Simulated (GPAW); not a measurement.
**S/W(100): work function by functional and basis**

Wanted: work functions and dipole of S/W(100), with the cost of each level.

Calculated with GPAW 26.7.0; GPAW, PAW setups; slab in vacuum, relaxation, in the first sound run; inputs show where later runs differ.

## Step 1: Starting point

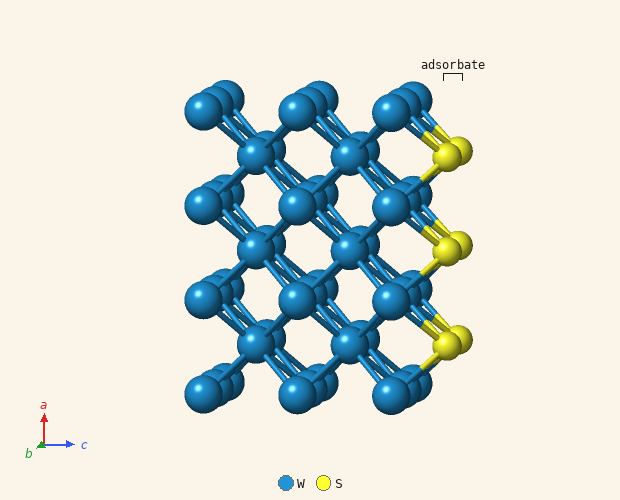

The starting structure, seen from the side, with the c axis across the page (tungsten blue, sulfur yellow). 3×2×1 cells are drawn. Some periodic images of atoms are drawn too.

The cell holds 6 atoms: 5 W and 1 S. Its edges and angles: a = 3.160 Å, b = 3.160 Å, c = 22.013 Å, α = 90.0°, β = 90.0°, γ = 90.0°. Vacuum lies along c.

## Step 2: Relaxation

The atoms are relaxed first, since the surface dipole, and with it the work function, follows the positions of the outer layers. The lowest 3 atoms are held at bulk positions and keep their forces.

The input, run.py:

```python
import json
import numpy as np
from ase import Atoms
from ase.constraints import FixAtoms
from ase.optimize import BFGS
from gpaw import GPAW, PW

slab = Atoms(
    ['W', 'W', 'W', 'W', 'W', 'S'],
    positions=[
        [0.00000, 0.00000, 7.00000],
        [1.58000, 1.58000, 8.58000],
        [0.00000, 0.00000, 10.16000],
        [1.58000, 1.58000, 11.74000],
        [0.00000, 0.00000, 13.32000],
        [1.58000, 1.58000, 15.01317]],
    cell=[[3.16, 0.0, 0.0], [0.0, 3.16, 0.0], [0.0, 0.0, 22.01317]],
    pbc=[True, True, False])

slab.calc = GPAW(mode=PW(400), xc='PBE', kpts={'size': (10, 10, 1), 'gamma': True},
                 occupations={'name': 'fermi-dirac', 'width': 0.1}, nbands='160%',
                 convergence={'density': 1e-05}, maxiter=200,
                 poissonsolver={'dipolelayer': 'xy'},
                 symmetry={'tolerance': 1e-3, 'extra_ids': [1, 1, 1, 0, 0, 0]}, txt='slab.txt')
result = {}
slab.set_constraint(FixAtoms([0, 1, 2]))
path = []
opt = BFGS(slab, maxstep=0.2)
opt.attach(lambda: path.append((slab.get_potential_energy(), slab.positions.tolist(), slab.get_forces().tolist())))
result['relaxed'] = bool(opt.run(fmax=0.03, steps=40))
result['path'] = path
energy = slab.get_potential_energy()
fermi = slab.calc.get_fermi_level()
v = slab.calc.get_electrostatic_potential().mean((0, 1)) - fermi
n = slab.calc.get_pseudo_density().mean((0, 1))
L = slab.cell[2, 2]
z = np.arange(len(v)) * L / len(v)
low, high = slab.positions[:, 2].min(), slab.positions[:, 2].max()
below, above = np.interp([low - 4.8, high + 4.8], z, v)
slopes = [np.interp(x, z, np.gradient(v, z)) for x in (low - 4.8, high + 4.8)]
eps = np.array([[slab.calc.get_eigenvalues(k, s) for k in range(len(slab.calc.get_ibz_k_points()))]
                for s in range(slab.calc.get_number_of_spins())]) - fermi
top, bottom = eps[eps < 0].max(), eps[eps > 0].min()
dipole = slab.get_dipole_moment()[2]
print(f'energy {energy:.4f} eV, Fermi level {fermi:.4f} eV, dipole {dipole:.5f} e A')
print(f'potential 4.8 A off the faces, from the Fermi level: lower {below:.4f} eV, upper {above:.4f} eV')
print(f'slope of the potential there: lower {slopes[0]:.5f}, upper {slopes[1]:.5f} eV/A')
print(f'nearest levels on the mesh: {top:.4f} and {bottom:.4f} eV')
print('magnetic moment', round(slab.get_magnetic_moment(), 3))
result.update(energy=energy, fermi=fermi, dipole=dipole, below=below, above=above, slopes=slopes, edges=[top, bottom],
              z=z.tolist(), v=v.tolist(), n=n.tolist(), positions=slab.positions.tolist(),
              forces=slab.get_forces(apply_constraint=False).tolist(), moments=slab.get_magnetic_moments().tolist())
json.dump(result, open('result.json', 'w'))
```

Command:

```bash
> OMP_NUM_THREADS=1 OPENBLAS_NUM_THREADS=1 python run.py
```

The program printed:

```text
Step          Energy          fmax
BFGS:    0      -58.700908        2.453470
BFGS:    1      -58.861912        2.235246
BFGS:    2      -59.307892        0.551367
BFGS:    3      -59.315789        0.477214
BFGS:    4      -59.329610        0.540329
BFGS:    5      -59.346591        0.393702
BFGS:    6      -59.353957        0.512715
BFGS:    7      -59.364200        0.589403
BFGS:    8      -59.374915        0.487994
BFGS:    9      -59.382747        0.209516
BFGS:   10      -59.385018        0.055282
BFGS:   11      -59.385153        0.004596
energy -59.2975 eV, Fermi level 3.4938 eV, dipole -0.01506 e A
potential 4.8 A off the faces, from the Fermi level: lower 4.2494 eV, upper 4.5277 eV
slope of the potential there: lower -0.00229, upper 0.00019 eV/A
nearest levels on the mesh: -0.0064 and 0.0186 eV
magnetic moment 0.0
```

It took 29 min on 1 thread of Arm Neoverse V1, shared host; peak memory 0.28 GiB.

The steps of the relaxation:

```
step  energy less that of the first step (eV)  largest force (eV/Å)
   1                                   0.0000                2.4535
   2                                  -0.1602                2.2352
   3                                  -0.6089                0.5514
   4                                  -0.6171                0.4772
   5                                  -0.6303                0.5403
   6                                  -0.6456                0.3937
   7                                  -0.6520                0.5127
   8                                  -0.6616                0.5894
   9                                  -0.6723                0.4880
  10                                  -0.6808                0.2095
  11                                  -0.6838                0.0553
  12                                  -0.6841                0.0046
```

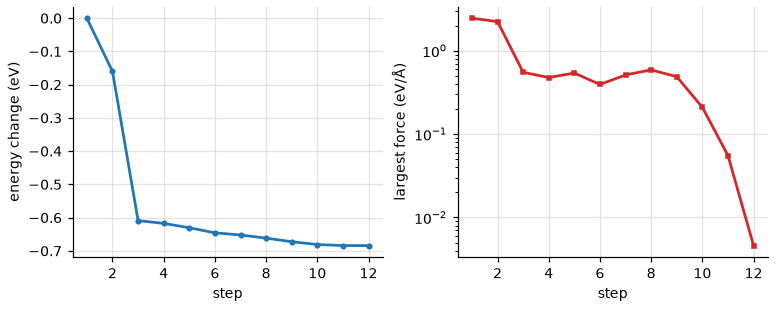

Energy and largest force along the relaxation.

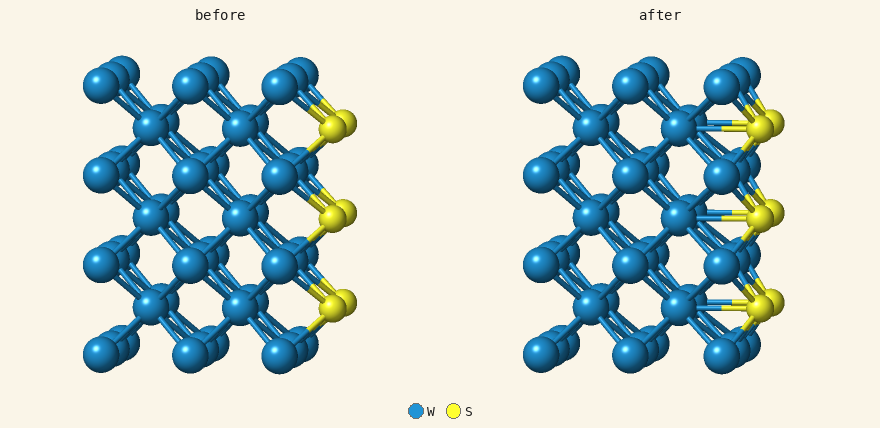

Before and after, at one scale.

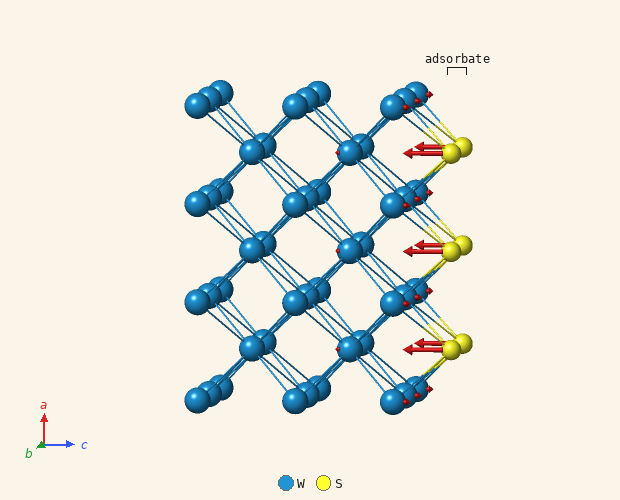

Displacements in the relaxation, exaggerated; the longest in the cell stands for 0.44 Å. 3×2×1 cells are drawn. Some periodic images of atoms are drawn too.

The atoms that moved most (Å):

```
atom     dx     dy      dz  length
  S6  0.000  0.000  -0.444   0.444
  W5  0.000  0.000   0.076   0.076
  W4  0.000  0.000  -0.044   0.044
```

Final coordinates:

```xyz
6
Lattice="3.1600 0.0000 0.0000 0.0000 3.1600 0.0000 0.0000 0.0000 22.0132" Properties=species:S:1:pos:R:3
W     0.0000    0.0000    7.0000
W     1.5800    1.5800    8.5800
W     0.0000    0.0000   10.1600
W     1.5800    1.5800   11.6963
W     0.0000    0.0000   13.3963
S     1.5800    1.5800   14.5692
```

Numbers from this step:

* dipole along the normal: -0.01506 e·Å
* levels nearest the Fermi level on the mesh: -0.006378, 0.01860 eV from the Fermi level
* upper work function: 4.528 eV
* lower work function: 4.249 eV

The electrostatic potential energy of an electron (without an applied field's), less the Fermi level, planar mean oscillates, so the rows of the table below give means over windows of 1.57 Å about each position, cut where the curve ends. Its maxima inside the range that stand out by 2 % of the span (Å: eV): 7.8: -8.56, 9.3: -9.18, 10.9: -9.77, 12.6: -7.33, 14.0: -13.7. Its minima: 7.0: -20.0, 8.6: -20.6, 10.2: -20.8, 11.6: -20.5, 13.4: -21.7, 14.6: -18.9.

Electrostatic potential energy of an electron (without an applied field's), less the Fermi level, planar mean against z; means over each step:

```
z (Å)  electrostatic potential energy of an electron (without an applied field's), less the Fermi level, planar mean (eV)
 0.79                                                                                                                4.27
 2.35                                                                                                                4.25
 3.92                                                                                                                4.17
 5.49                                                                                                                1.80
 7.06                                                                                                               -13.5
 8.63                                                                                                               -14.6
10.20                                                                                                               -14.9
11.77                                                                                                               -14.3
13.34                                                                                                               -15.7
14.91                                                                                                               -8.45
16.48                                                                                                                4.25
18.05                                                                                                                4.52
19.62                                                                                                                4.53
21.19                                                                                                                4.52
```

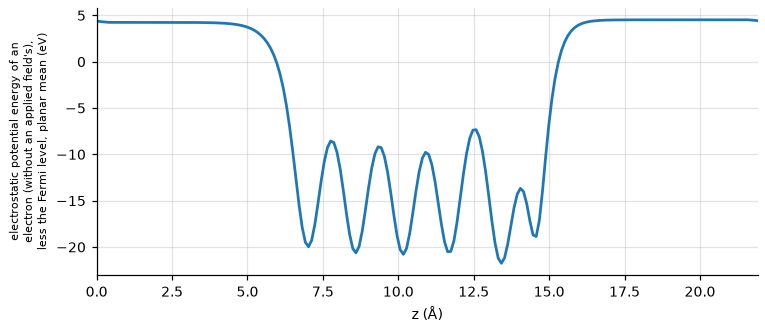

Electrostatic potential energy of an electron (without an applied field's), less the Fermi level, planar mean, plotted against z.

The pseudo valence density, planar mean oscillates, so the rows of the table below give means over windows of 1.68 Å about each position, cut where the curve ends. Its maxima inside the range that stand out by 2 % of the span (Å: e/Å³): 6.9: 1.31, 8.6: 1.36, 10.1: 1.32, 11.7: 1.35, 13.4: 1.38. Its minima: 7.8: 0.531, 9.4: 0.526, 10.9: 0.553, 12.6: 0.461.

Pseudo valence density, planar mean against z; means over each step:

```
z (Å)  pseudo valence density, planar mean (e/Å³)
 2.52                                      9.9e-5
 4.20                                     0.00411
 5.88                                       0.222
 7.56                                       0.891
 9.24                                       0.906
10.92                                       0.942
12.60                                       0.830
14.28                                       0.658
15.96                                      0.0761
17.64                                      4.7e-4
19.32                                      4.0e-6
```

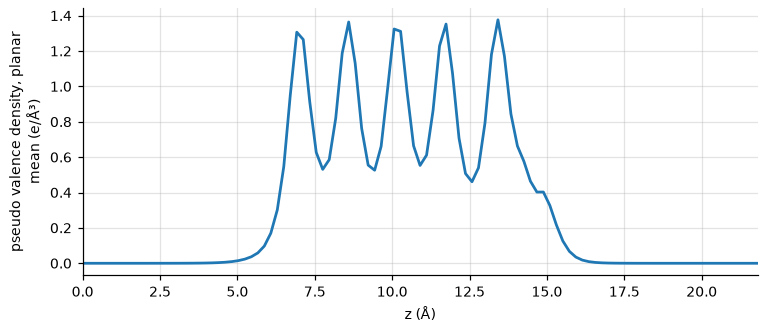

Pseudo valence density, planar mean, plotted against z.

The relaxation lowered the energy of the cell by 0.684 eV (energies extrapolated to zero smearing; the optimiser's log prints free energies). The largest force left on a free atom is 0.0046 eV/Å.

## Step 3: Plane waves, PBE

With the geometry fixed, the planar mean of the potential gives the vacuum level on each side.

This step: GPAW, PAW setups; slab in vacuum (GPAW 26.7.0).

run.py: that of step 2 with these lines changed.

```diff
@@ -3,4 +3,2 @@
 from ase import Atoms
-from ase.constraints import FixAtoms
-from ase.optimize import BFGS
 from gpaw import GPAW, PW
@@ -13,5 +11,5 @@
         [0.00000, 0.00000, 10.16000],
-        [1.58000, 1.58000, 11.74000],
-        [0.00000, 0.00000, 13.32000],
-        [1.58000, 1.58000, 15.01317]],
+        [1.58000, 1.58000, 11.69630],
+        [0.00000, -0.00000, 13.39630],
+        [1.58000, 1.58000, 14.56925]],
     cell=[[3.16, 0.0, 0.0], [0.0, 3.16, 0.0], [0.0, 0.0, 22.01317]],
@@ -23,10 +21,4 @@
                  poissonsolver={'dipolelayer': 'xy'},
-                 symmetry={'tolerance': 1e-3, 'extra_ids': [1, 1, 1, 0, 0, 0]}, txt='slab.txt')
+                 symmetry={'tolerance': 1e-3}, txt='slab.txt')
 result = {}
-slab.set_constraint(FixAtoms([0, 1, 2]))
-path = []
-opt = BFGS(slab, maxstep=0.2)
-opt.attach(lambda: path.append((slab.get_potential_energy(), slab.positions.tolist(), slab.get_forces().tolist())))
-result['relaxed'] = bool(opt.run(fmax=0.03, steps=40))
-result['path'] = path
 energy = slab.get_potential_energy()
```

The program printed:

```text
energy -59.2975 eV, Fermi level 3.4937 eV, dipole -0.01522 e A
potential 4.8 A off the faces, from the Fermi level: lower 4.2495 eV, upper 4.5279 eV
slope of the potential there: lower -0.00227, upper 0.00016 eV/A
nearest levels on the mesh: -0.0064 and 0.0186 eV
magnetic moment 0.0
```

Run time: 2.8 min. Hardware: 1 thread; peak memory 0.27 GiB.

This step gave:

```
dipole along the normal                    : -0.01522 e·Å
levels nearest the Fermi level on the mesh : -0.006394, 0.01860 eV from the Fermi level
```

The electrostatic potential energy of an electron (without an applied field's), less the Fermi level, planar mean oscillates, so the rows of the table below give means over windows of 1.57 Å about each position, cut where the curve ends. Its maxima inside the range that stand out by 2 % of the span (Å: eV): 7.8: -8.56, 9.3: -9.18, 10.9: -9.77, 12.6: -7.33, 14.0: -13.7. Its minima: 7.0: -20.0, 8.6: -20.6, 10.2: -20.8, 11.6: -20.5, 13.4: -21.7, 14.6: -18.9.

The electrostatic potential energy of an electron (without an applied field's), less the Fermi level, planar mean by z; means over each step:

```
z (Å)  electrostatic potential energy of an electron (without an applied field's), less the Fermi level, planar mean (eV)
 0.79                                                                                                                4.27
 2.35                                                                                                                4.25
 3.92                                                                                                                4.17
 5.49                                                                                                                1.80
 7.06                                                                                                               -13.5
 8.63                                                                                                               -14.6
10.20                                                                                                               -14.9
11.77                                                                                                               -14.3
13.34                                                                                                               -15.7
14.91                                                                                                               -8.45
16.48                                                                                                                4.25
18.05                                                                                                                4.53
19.62                                                                                                                4.53
21.19                                                                                                                4.52
```

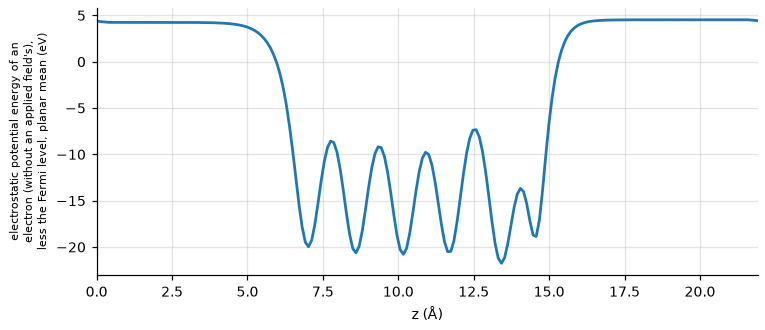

Electrostatic potential energy of an electron (without an applied field's), less the Fermi level, planar mean, plotted against z.

The pseudo valence density, planar mean oscillates, so the rows of the table below give means over windows of 1.68 Å about each position, cut where the curve ends. Its maxima inside the range that stand out by 2 % of the span (Å: e/Å³): 6.9: 1.31, 8.6: 1.36, 10.1: 1.32, 11.7: 1.35, 13.4: 1.38. Its minima: 7.8: 0.531, 9.4: 0.526, 10.9: 0.553, 12.6: 0.461.

Pseudo valence density, planar mean against z; means over each step:

(Unchanged from step 2.)

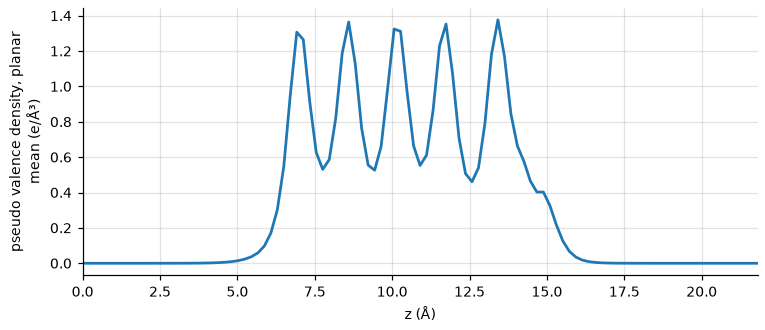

Pseudo valence density, planar mean, plotted against z.

Force by atom:

```
atom  x (eV/Å)  y (eV/Å)  z (eV/Å)  size
  W1      0.00      0.00      1.42  1.42
  W2      0.00      0.00     -1.78  1.78
  W3      0.00      0.00      0.35  0.35
  W4      0.00      0.00      0.00  0.00
  W5      0.00      0.00      0.00  0.00
  S6      0.00      0.00      0.00  0.00
```

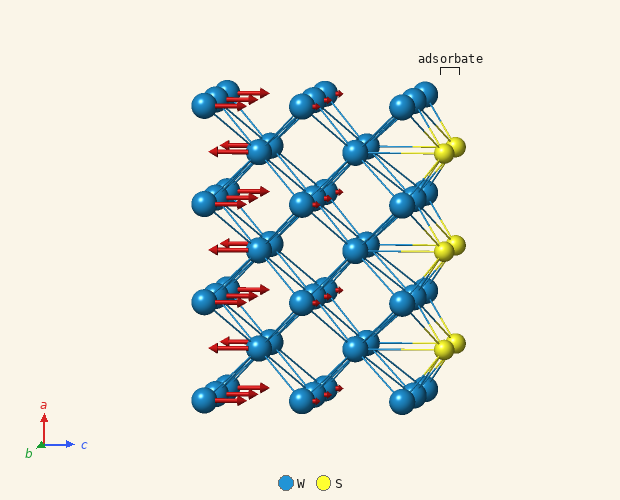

Force as arrows, the longest 1.78 eV/Å. 3×2×1 cells are drawn. Some periodic images of atoms are drawn too.

The potential is flat to 0.002 eV/Å where it is read, so the vacuum is wide enough.

[end of part 1 of 3]

[Logs are printed without paths, hosts, clocks, repeated set-up lines and the standing remarks that a program may print on its own settings, such as how far it seeks lower states.]

[Hosts, paths, dates, database ids (printed as entryN), source tags and the programs' standing remarks are cut or masked in the printed files.]
